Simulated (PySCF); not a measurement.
C$_{2}$H$_{6}$MoO$_{4}$ (MoO2(OMe)2)

Input

```
{"job": {"kind": "uv", "xc": "CAM-B3LYP", "basis": "def2-SVPD", "ip": true, "nstates": 10}, "charge": 0, "multiplicity": 1}
Mo     0.491019    -0.010525     0.405237
O      0.549714     0.054943     2.082096
O      2.080450    -0.083100    -0.127751
O     -0.336373     1.502311    -0.262909
C     -0.262315     2.897571    -0.213841
H     -0.331203     3.259496     0.825710
H     -1.101397     3.318308    -0.789694
H      0.682635     3.254839    -0.656628
O     -0.432889    -1.509030    -0.154067
C     -0.339838    -2.900233    -0.248897
H      0.605178    -3.200852    -0.731980
H     -1.180166    -3.272437    -0.855405
H     -0.394194    -3.363401     0.750318
```

Run with:

```sh
OMP_NUM_THREADS=1 python probes_run.py task.json out
```

Geometry: PBE0-D3(BJ)/def2-SVP; core potentials replace the inner electrons of Mo.

Theory: CAM-B3LYP/def2-SVPD, SCF density, gas phase, scalar-relativistic core potentials on the heavy atoms in PySCF 2.14.0.

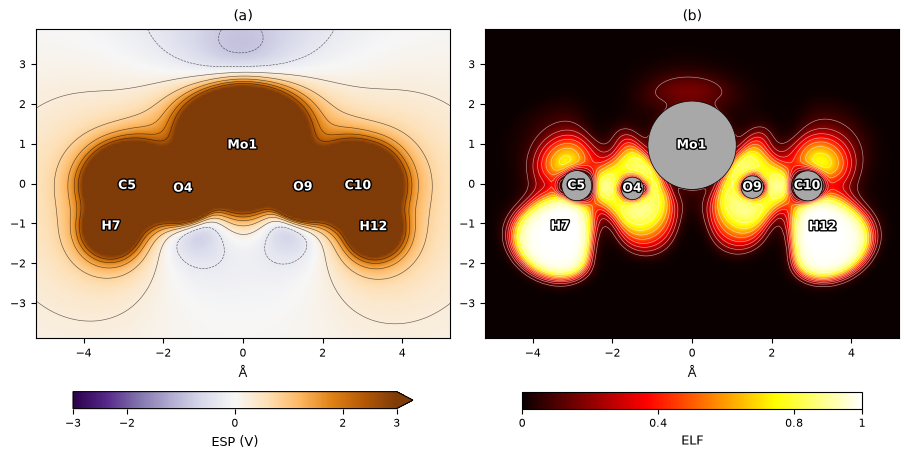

Figure 1. (a) electrostatic potential; (b) electron localisation function on the plane of atoms Mo1, O4 and C5. Grey discs cover the atomic cores in the ELF map.

Describe what can be read from this map.

Answer.
- The section cuts through Mo, O, C and H sites.
- C–O (1.40 Å): the ELF peaks at about 0.90 between the atoms; a shared but strongly polarised pair.
- C–H (1.10 Å): the ELF climbs to about 1 towards the hydrogen, as it does in any bond to H: an ordinary covalent bond to hydrogen.
- Mo–O (1.85 Å): the ELF peaks at about 0.80 in the valence shell of O, 0.5 Å from its nucleus, and drops to about 0.25 between the two atoms.
- In this plane, outside the dense part of the molecule, the potential is most negative (−0.9 V) near O2, which lies off the plane.

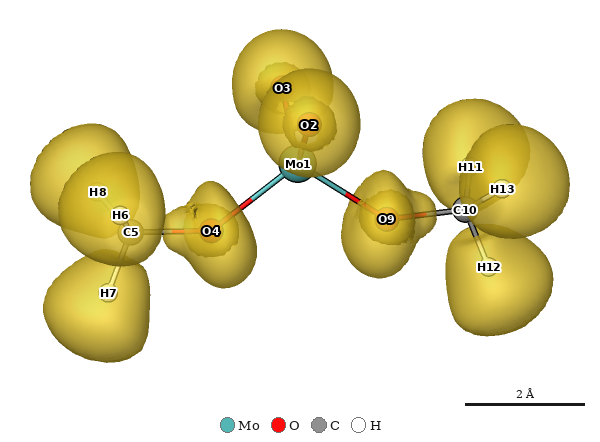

Figure 2. Isosurface of the electron localisation function at 0.75 (yellow), seen at a tilt. Core shells and regions of very low density are left out.

What do the ELF domains correspond to?

Answer. At this value the surface marks out six regions around hydrogen nuclei, two regions on O in which the atom's valence shell and bonds are merged and two regions wrapped around O (the valence shell of each). Along the contacts the grid gives the following. Mo–O (1.68 Å): the ELF peaks at about 0.80 in the valence shell of O, 0.5 Å from its nucleus, and drops to about 0.40 between the two atoms.

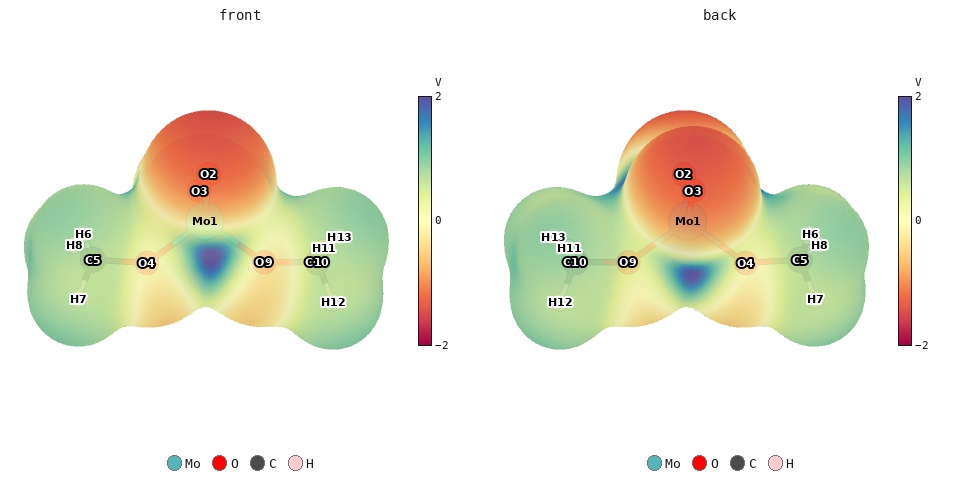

Figure 3. The molecular electrostatic potential painted on the density surface at 0.002 e/bohr³, seen from the front and from behind; red is negative and blue positive.

Where is the surface potential most negative and most positive?

Answer. The most negative region (about −1.4 V) lies over O2 and O3, the most positive (about +1.8 V) over Mo1.

How polar is the molecule by this calculation?

Answer. Its dipole moment is 2.64 D.

Timing: the TDDFT CAM-B3LYP/def2-SVPD run behind this (13 atoms in its input) took 5.7 min of wall time on one thread of Arm Neoverse V2, with a peak memory of 1.3 GiB. The host was shared, so the time is rough.
